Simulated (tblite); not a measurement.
**Frequency calculation, with input and output: C4H8FSSi2**

- system: C4H8FSSi2, multiplicity 2
- method: GFN2-xTB harmonic vibrations, gas phase (tblite 0.8.0)

It belongs to a series of runs on one base structure; here: H removed from Si.

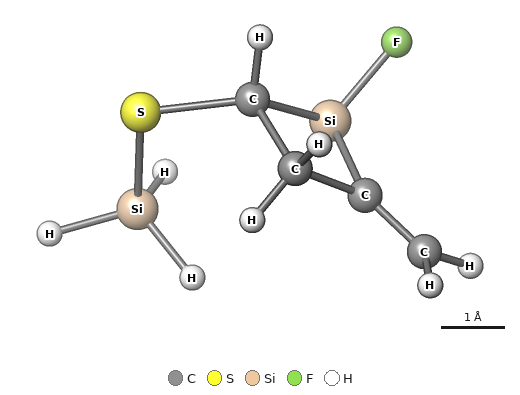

Figure 1. The input geometry (ball-and-stick view, seen at a tilt). Bond lengths as drawn: C–C 1.32 to 1.54 Å, C–H 1.08 to 1.09 Å, C–S 1.81 Å, C–Si 1.90 to 1.95 Å, F–Si 1.64 Å, H–Si 1.46 Å and S–Si 2.14 Å.

The input
```
{"job": {"kind": "ir", "xc": "GFN2-xTB", "basis": "xTB"}, "charge": 0, "multiplicity": 2}
C     -2.395672    -0.349623    -0.766891
C     -1.382385    -0.238239     0.071223
C     -0.695072     1.005818     0.574692
C      0.337835     0.415326     1.549398
S      2.040083     0.957513     1.265860
Si     2.560815    -0.225072    -0.445423
Si    -0.242092    -1.382617     1.069972
F     -1.097831    -1.974904     2.339843
H     -2.890362     0.515147    -1.184845
H     -2.784896    -1.309185    -1.062119
H     -0.218594     1.561687    -0.235077
H     -1.392969     1.671857     1.083041
H      0.127961     0.672119     2.587310
H      3.809679     0.389292    -0.873425
H      1.514870    -0.094524    -1.454773
H      2.701032    -1.605651     0.004769
```

The first line tells a small driver script what to run in tblite; the rest is the geometry in Å.

Launched with:
```bash
OMP_NUM_THREADS=1 python <driver script> task.json out
```

Log
```
mode    cm-1     km/mol
  1      31.4      0.06
  2      68.4      2.79
  3     118.0      6.80
  4     122.4      0.99
  5     146.0      4.22
  6     201.6      0.88
  7     221.3      0.81
  8     287.7      0.54
  9     347.6     13.92
 10     366.9     23.50
 11     487.7      3.68
 12     503.5     57.61
 13     536.3     50.31
 14     569.3     87.04
 15     582.8      9.19
 16     612.2      9.90
 17     653.5     25.82
 18     727.5    291.83
 19     744.9    178.49
 20     765.5    182.68
 21     770.0    166.86
 22     786.7    193.14
 23     894.4      5.27
 24     908.1     23.64
 25     931.1     12.31
 26    1016.9      5.23
 27    1041.4      8.74
 28    1115.3      0.50
 29    1133.7     14.75
 30    1215.4      2.18
 31    1238.0      8.77
 32    1404.7      0.52
 33    1444.5      1.99
 34    1702.0      8.96
 35    2279.2    272.37
 36    2290.1    118.08
 37    2324.9    213.80
 38    2960.6      6.51
 39    2970.3     26.66
 40    2985.2      9.86
 41    3062.9     26.81
 42    3113.7     20.24
```

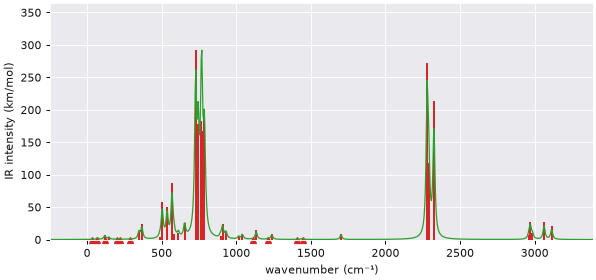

Figure 2. Harmonic infrared spectrum, unscaled: sticks (degenerate modes added up, dark ones marked on the axis) with a Lorentzian envelope of 16 cm⁻¹ full width, scaled to the tallest stick. 42 modes from 31 to 3114 cm⁻¹, none imaginary. The strongest line is at 728 cm⁻¹ (292 km/mol).

Results in brief

- outcome: converged
- total energy: −654.5266 eV
- zero-point energy: 65.3080 kcal/mol
- hardware: 1 CPU thread, shared host
- wall time: 1.3 s
- peak memory: 0.18 GiB

Hardware used: one thread of Arm Neoverse N1. The machine was shared with other jobs.
